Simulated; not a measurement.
# Simulated STM of Mo(310), part 2 of 3

What would an STM show on Mo(310) at several biases?

Plane-wave DFT, LDA, built-in PAW (the session's first sound run).

So far, work function, upper face (eV): step 2 (relaxation) 4.26.

## (3) Band densities for the images

This step: plane-wave DFT, LDA, built-in PAW; Tersoff-Hamann images.

In the Tersoff-Hamann model the current follows the density of the states between the Fermi level and the bias, at the tip's place. That density is a faint tail, so the mesh is dense, empty bands are added and converged tightly, and narrow windows give the spectrum.

Input file input.yaml:

```yaml
crystal:
  lattice:
    - [3.15, 0.0, 0.0]
    - [-1.575, 4.98058731, 0.0]
    - [0.0, 0.0, 25.9650571666]
  atoms:
    - { symbol: Mo, position: [0.9, 0.8, 0.3273630382] }
    - { symbol: Mo, position: [0.2, 0.4, 0.3657268075] }
    - { symbol: Mo, position: [0.5, 0.0, 0.4040905768] }
    - { symbol: Mo, position: [0.7981412003, 0.596217592, 0.4382956279] }
    - { symbol: Mo, position: [0.097110914, 0.1941551431, 0.4775089823] }
    - { symbol: Mo, position: [0.398470226, 0.7959846452, 0.515584925] }
    - { symbol: Mo, position: [0.6994667453, 0.3986794417, 0.5509766746] }
    - { symbol: Mo, position: [-0.003743537, -0.0077759507, 0.5910444352] }
    - { symbol: Mo, position: [0.2933654615, 0.5862664624, 0.627564636] }
    - { symbol: Mo, position: [0.6085913697, 0.2173289219, 0.6559527057] }
kpoints:
  mp_grid: { grid: [20, 12, 1] }
hamiltonian:
  xc: lda
scf:
  occupations: { method: fermi_dirac, width: 0.05 }
  convergence: { dr2_threshold: 1.0e-09 }
  n_extra_bands: 22
efield:
  axis: 3
  dipole_correction: true
  ramp_position: 0.97
  ramp_width: 0.06
output:
  band_densities:
    - { e_range: [-0.1, 0] }
    - { e_range: [-0.5, 0] }
    - { e_range: [-1.0, 0] }
    - { e_range: [0, 0.1] }
    - { e_range: [0, 0.5] }
    - { e_range: [0, 1.0] }
    - { e_range: [-2.0, -1.8] }
    - { e_range: [-1.8, -1.6] }
    - { e_range: [-1.6, -1.4] }
    - { e_range: [-1.4, -1.2] }
    - { e_range: [-1.2, -1.0] }
    - { e_range: [-1.0, -0.8] }
    - { e_range: [-0.8, -0.6] }
    - { e_range: [-0.6, -0.4] }
    - { e_range: [-0.4, -0.2] }
    - { e_range: [-0.2, 0.0] }
    - { e_range: [0.0, 0.2] }
    - { e_range: [0.2, 0.4] }
    - { e_range: [0.4, 0.6] }
    - { e_range: [0.6, 0.8] }
    - { e_range: [0.8, 1.0] }
    - { e_range: [1.0, 1.2] }
    - { e_range: [1.2, 1.4] }
    - { e_range: [1.4, 1.6] }
    - { e_range: [1.6, 1.8] }
    - { e_range: [1.8, 2.0] }
  band_residual_tolerance: 0.0001
  dos: { projected: true, e_range: [-5, 4] }
  write_potential: true
  write_density: true
  volumetric_format: npy
```

Run with:

```
dft run input.yaml --threads 4 --pin off --max-ram 6144MiB --backend cpu --events-out ev --progress --plain --runs-dir out
```

Numbers of over 12 decimals in the logs are rounded to 6 here.

Log:

```text
[...]
Crystal: 10 atoms, lattice volume = 407.362 Å³
Basis set: ecut = 420 eV, 7999 PW (Γ)
Bands: 92, of which v1, the nominal top of the filled ones, is band 70 counted from 1 (69 counted from 0)
Symmetry: 1 space group operations
[...]
k-points: 122 of 240 (time reversal used)
[...]
SCF iter   1: F=—  HF=-48421.213747 eV  |F-HF|=—  |Δ(HF+E_count)|=         —  Δρ=6.38e-3  dr2=6.53e-1  ethr=1.77e-3  p=0.005 e·Å  D=2.07e-3 V/Å  ΔV_dip=-0.05 eV  dr2_dipole=4.34e-2  V_vac-E_F(+/−)=4.04/4.10 eV  ⟨swp⟩=8.0  Hψ=50867  notcnv=0  defer=216
[...]
SCF iter  11: F=-48421.190724 eV  HF=-48421.190724 eV  |F-HF|=2.91e-11  |Δ(HF+E_count)|=  2.11e-10  Δρ=1.92e-7  dr2=3.54e-10  ethr=1.00e-12  p=-0.009 e·Å  D=-3.81e-3 V/Å  ΔV_dip=0.10 eV  dr2_dipole=3.18e-12  V_vac-E_F(+/−)=4.24/4.14 eV  ⟨swp⟩=15.5  Hψ=38132  notcnv=0
SCF 1 converged in 11 iterations: F = -48421.190724 eV  dr2 = 3.54e-10
[...]
NSCF: frozen V_eff on 82 k-points
efield: sawtooth ramp at fractional position 0.9700 (kept from the solve that this one continues, or follows in the run), width 0.0600; the density the first Hamiltonian is built on has a dipole p = -0.009 e·Å; the dipole correction subtracts the counter field D = -3.81e-3 V/Å, which shifts the + side's vacuum level by +0.10 eV against the − side's; the planar-averaged density in the ramp window peaks in size at 7.5e-7 e/Å³
[...]
SCF converged after 11 iterations
Free energy (F): -48421.190724 eV
[...]
Internal energy: -48421.122507 eV  (E = F + TS)
E sigma→0 (E₀):  -48421.156615 eV
Entropy (-TS):   -0.068217 eV (-6.822 meV/atom)
Fermi energy:    5.450480 eV
Dipole field:    D = -0.003806 V/Å  (p = -0.008567 e·Å, saw-weighted, corrected)
Work function:   Φ+ = 4.2413 eV   Φ− = 4.1425 eV
[...]
--- Band table (eV; the first three rows and the last of 122) ---
  k-point 0: bands = [... 66 lower, 4.4947, 4.8441, 5.0971, 5.1971, 5.2262, 5.4338, 5.5870, 5.7193, ... 18 higher]
  k-point 1: bands = [... 66 lower, 4.5573, 4.8457, 5.0122, 5.1747, 5.2662, 5.3869, 5.6204, 5.7579, ... 18 higher]
  k-point 2: bands = [... 66 lower, 4.6595, 4.8062, 4.9087, 5.1023, 5.4204, 5.4599, 5.6464, 5.7434, ... 18 higher]
  k-point 121: bands = [... 66 lower, 4.7989, 5.0779, 5.3515, 5.7937, 5.9892, 6.0444, 6.5157, 6.6177, ... 18 higher]
--- Band densities, each state counted as filled ---
  window                                       electrons  max residual (eV)  cut levels
  e_range: [-0.1, 0]                            0.866667             4.5e-6           0
  e_range: [-0.5, 0]                            3.866667             4.5e-6           0
  e_range: [-1, 0]                              8.683333             4.5e-6           0
  e_range: [0, 0.1]                             0.725000             1.3e-5           0
  e_range: [0, 0.5]                             4.908333             3.0e-5           0
  e_range: [0, 1]                              11.650000             3.4e-5           0
  e_range: [-2, -1.8]                           2.516667             2.8e-6           0
  e_range: [-1.8, -1.6]                         2.508333             3.0e-6           0
  e_range: [-1.6, -1.4]                         2.500000             3.0e-6           0
  e_range: [-1.4, -1.2]                         2.225000             2.9e-6           0
  e_range: [-1.2, -1]                           2.241667             2.8e-6           0
  e_range: [-1, -0.8]                           2.125000             3.0e-6           0
  e_range: [-0.8, -0.6]                         1.883333             3.1e-6           0
  e_range: [-0.6, -0.4]                         1.608333             3.1e-6           0
  e_range: [-0.4, -0.2]                         1.441667             3.1e-6           0
  e_range: [-0.2, 0]                            1.625000             4.5e-6           0
  e_range: [0, 0.2]                             1.700000             2.5e-5           0
  e_range: [0.2, 0.4]                           2.225000             3.0e-5           0
  e_range: [0.4, 0.6]                           2.391667             3.0e-5           0
  e_range: [0.6, 0.8]                           2.541667             3.4e-5           0
  e_range: [0.8, 1]                             2.791667             3.3e-5           0
  e_range: [1, 1.2]                             2.975000             3.5e-5           0
  e_range: [1.2, 1.4]                           2.508333             3.5e-5           0
  e_range: [1.4, 1.6]                           3.066667             3.4e-5           0
  e_range: [1.6, 1.8]                           3.475000             3.3e-5           0
  e_range: [1.8, 2]                             2.958333             3.5e-5           0
```

Elapsed: 6.2 min, on 4 threads of Arm Neoverse V1, shared host; peak memory 4.3 GiB; 25 min of CPU time.

In the SCF lines HF is the Harris–Foulkes energy and dr2 the Hartree energy of the density residual, in eV; the loop may stop once dr2 is under the threshold and the program's other checks hold. Hψ counts applications of the Hamiltonian.

This step gave:

| Property | Result |
| --- | --- |
| energy at zero smearing | -48421.1566 eV |
| work function, upper face | 4.241 eV |
| work function, lower face | 4.142 eV |
| dipole along the normal | -0.008567 e·Å |
| decay constant at -0.1 V | 1.147 Å⁻¹ |
| decay constant at -0.5 V | 1.125 Å⁻¹ |
| decay constant at -1 V | 1.143 Å⁻¹ |
| decay constant at +0.1 V | 1.080 Å⁻¹ |
| decay constant at +0.5 V | 1.035 Å⁻¹ |
| decay constant at +1 V | 1.025 Å⁻¹ |
| step between the vacuum levels | 0.09881 eV |

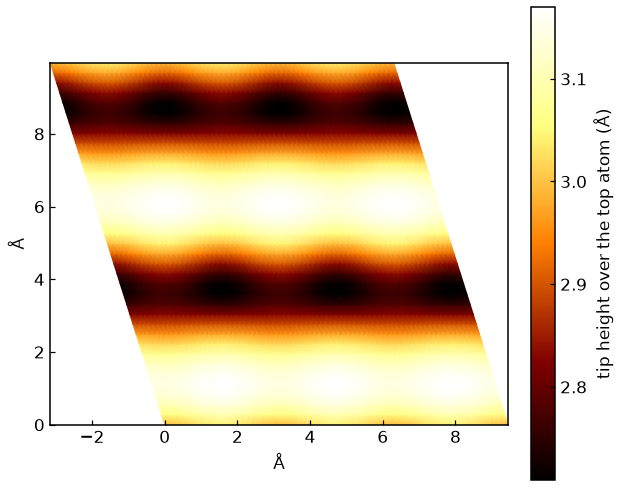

Tip height over the top atom over a1 and a2. Constant current at the density 5.383e-04 e/Å^3, sample bias +0.5 V. The cell is repeated, with its origin at the lower left corner.

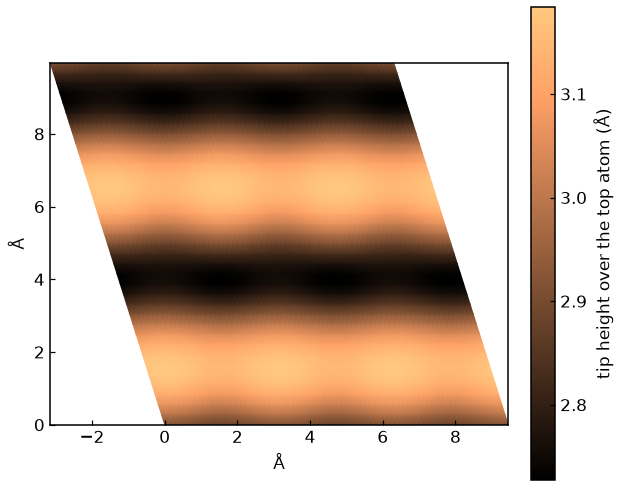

Tip height over the top atom over a1 and a2. Constant current at the density 2.984e-04 e/Å^3, sample bias -0.5 V. The cell is repeated, with its origin at the lower left corner.

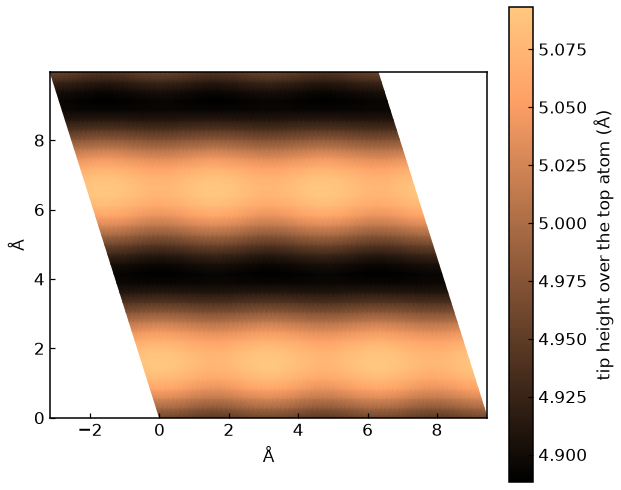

Tip height over the top atom over a1 and a2. Constant current at the density 3.325e-06 e/Å^3, sample bias -0.5 V. The cell is repeated, with its origin at the lower left corner.

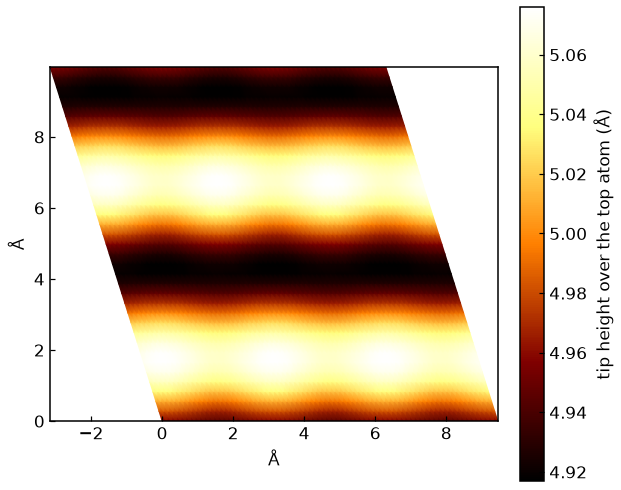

Tip height over the top atom over a1 and a2. Constant current at the density 5.044e-06 e/Å^3, sample bias -1 V. The cell is repeated, with its origin at the lower left corner.

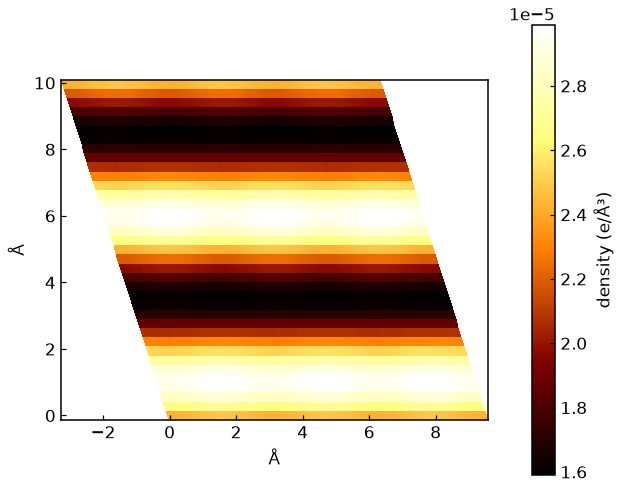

Density over a1 and a2. Constant height 5 Å over the top atom, sample bias +1 V. The cell is repeated, with its origin at the lower left corner.

The local density of states 4 A over the top atom by energy, zero at the Fermi level; values in e/(Å³ eV):

| energy (eV) | mean over the cell | over Mo (atom 10) |
| --- | --- | --- |
| -1.90 | 8.0e-6 | 9.6e-6 |
| -1.70 | 1.1e-5 | 1.2e-5 |
| -1.50 | 1.7e-5 | 1.9e-5 |
| -1.30 | 1.7e-5 | 2.2e-5 |
| -1.10 | 3.3e-5 | 3.8e-5 |
| -0.90 | 3.1e-5 | 3.2e-5 |
| -0.70 | 4.3e-5 | 4.0e-5 |
| -0.50 | 5.5e-5 | 5.7e-5 |
| -0.30 | 7.7e-5 | 9.1e-5 |
| -0.10 | 4.9e-5 | 5.9e-5 |
| -0.05 | 5.2e-5 | 6.3e-5 |
| 0.05 | 6.9e-5 | 8.9e-5 |
| 0.10 | 8.8e-5 | 1.1e-4 |
| 0.30 | 1.9e-4 | 2.4e-4 |
| 0.50 | 1.6e-4 | 2.2e-4 |
| 0.70 | 2.2e-4 | 3.6e-4 |
| 0.90 | 2.5e-4 | 4.1e-4 |
| 1.10 | 2.0e-4 | 3.2e-4 |
| 1.30 | 2.4e-4 | 3.8e-4 |
| 1.50 | 2.3e-4 | 3.9e-4 |
| 1.70 | 2.7e-4 | 4.4e-4 |
| 1.90 | 2.6e-4 | 4.3e-4 |

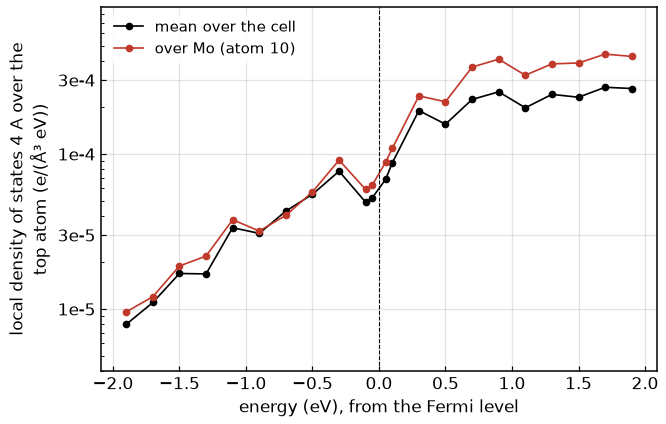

Local density of states 4 A over the top atom, plotted against energy.

States from 0 to 1 eV. Planar mean of the window's density against height over the top atom:

| height over the top atom (Å) | planar mean of the window's density (e/Å³) |
| --- | --- |
| 1.50 | 0.0195 |
| 1.75 | 0.0132 |
| 2.00 | 0.00870 |
| 2.25 | 0.00560 |
| 2.50 | 0.00354 |
| 2.75 | 0.00221 |
| 3.00 | 0.00136 |
| 3.25 | 8.3e-4 |
| 3.50 | 5.0e-4 |
| 3.75 | 3.0e-4 |
| 4.00 | 1.8e-4 |
| 4.25 | 1.1e-4 |
| 4.50 | 6.5e-5 |
| 4.75 | 3.8e-5 |
| 5.00 | 2.3e-5 |
| 5.25 | 1.3e-5 |
| 5.50 | 7.9e-6 |
| 5.75 | 4.7e-6 |
| 6.00 | 2.8e-6 |
| 6.25 | 1.6e-6 |
| 6.50 | 9.6e-7 |
| 6.75 | 5.7e-7 |
| 7.00 | 3.4e-7 |

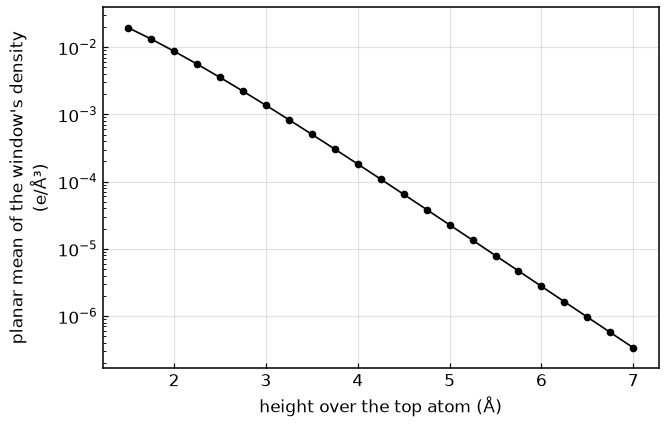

Planar mean of the window's density, plotted against height over the top atom.

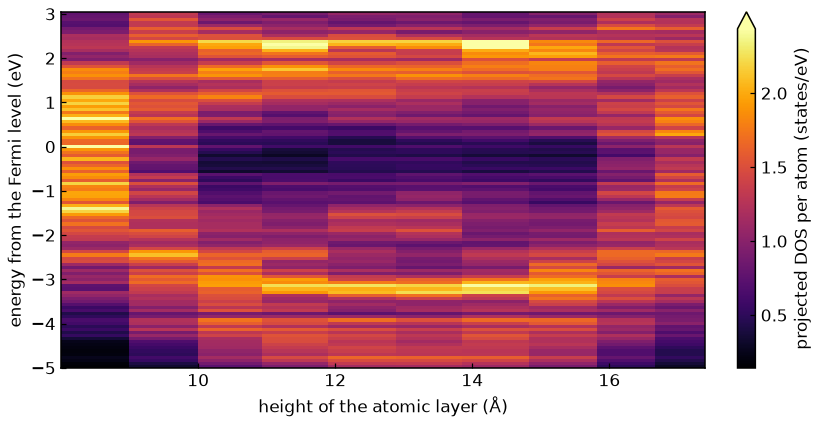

Projected DOS per atom over height of the atomic layer and energy from the Fermi level. Layers: Mo Mo Mo Mo Mo Mo Mo Mo Mo Mo from below.

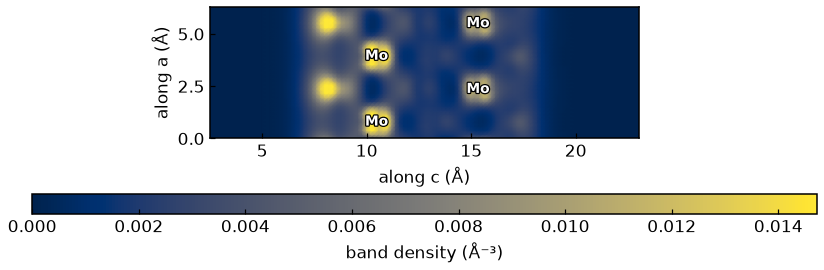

Band density in the ca plane at fractional y = 0.000, with atoms of Mo within 0.2 Å of it. The map starts off the cell's origin, so that atoms lie inside it. The far vacuum is left out of the map.

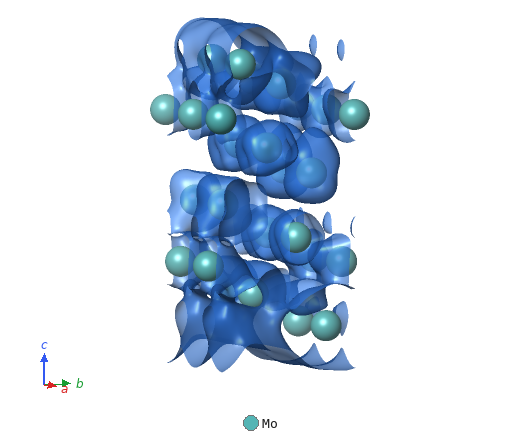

Surface of band density = 0.0037 Å⁻³, which holds about 70 % of the integral of its size. 2×1×1 cells are drawn.

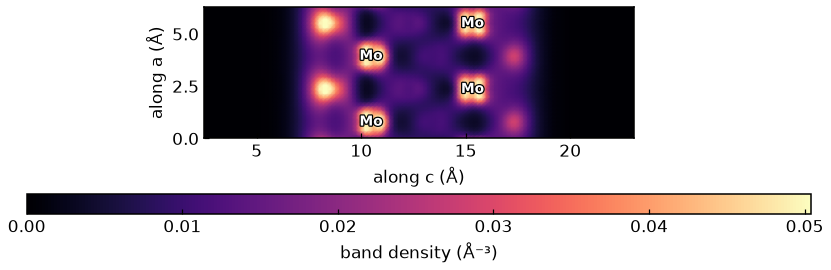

Band density in the ca plane at fractional y = 0.000, with atoms of Mo within 0.2 Å of it. The map starts off the cell's origin, so that atoms lie inside it. The far vacuum is left out of the map.

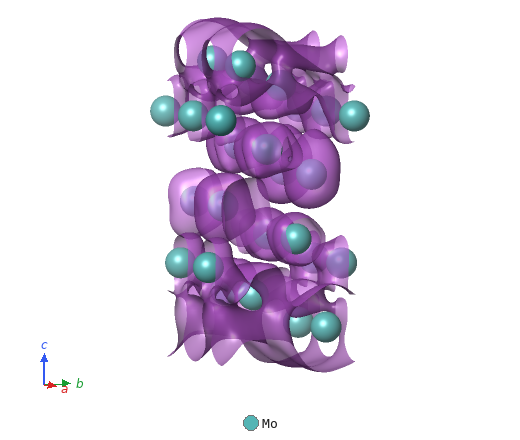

Surface of band density = 0.016 Å⁻³, which holds about 70 % of the integral of its size. 2×1×1 cells are drawn.

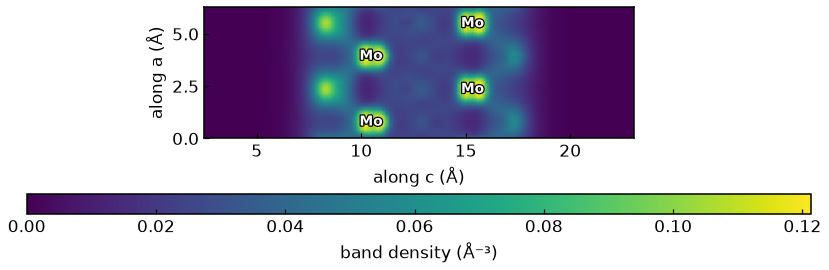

Band density in the ca plane at fractional y = 0.000, with atoms of Mo within 0.2 Å of it. The map starts off the cell's origin, so that atoms lie inside it. The far vacuum is left out of the map.

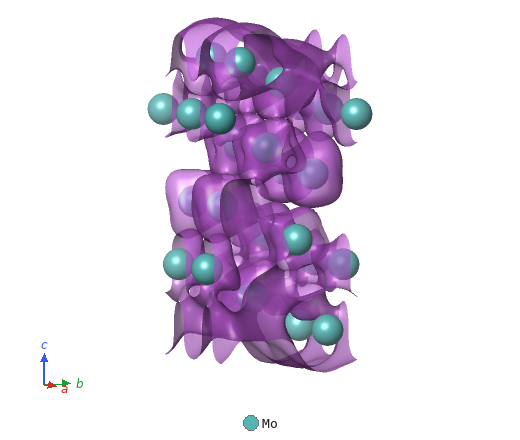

Surface of band density = 0.036 Å⁻³, which holds about 70 % of the integral of its size. 2×1×1 cells are drawn.

By hand: a state at energy E under a flat barrier decays with κ = 0.512 √(barrier in eV) Å⁻¹. For the window at +0.1 V the mean barrier is 4.24 − (+0.05) = 4.19 eV, so κ = 1.05 Å⁻¹ for states at the zone centre; the fit gives 1.08 Å⁻¹. It is larger, as for states with momentum along the surface, which decay faster.

Over the biases and setpoints the corrugation runs from 0.16 to 0.74 Å.

[end of part 2 of 3]

[Logs are printed without paths, hosts, clocks, repeated set-up lines and the standing remarks that a program may print on its own settings, such as how far it seeks lower states.]

[Hosts, paths, dates, database ids (printed as entryN), source tags and the programs' standing remarks are cut or masked in the printed files.]
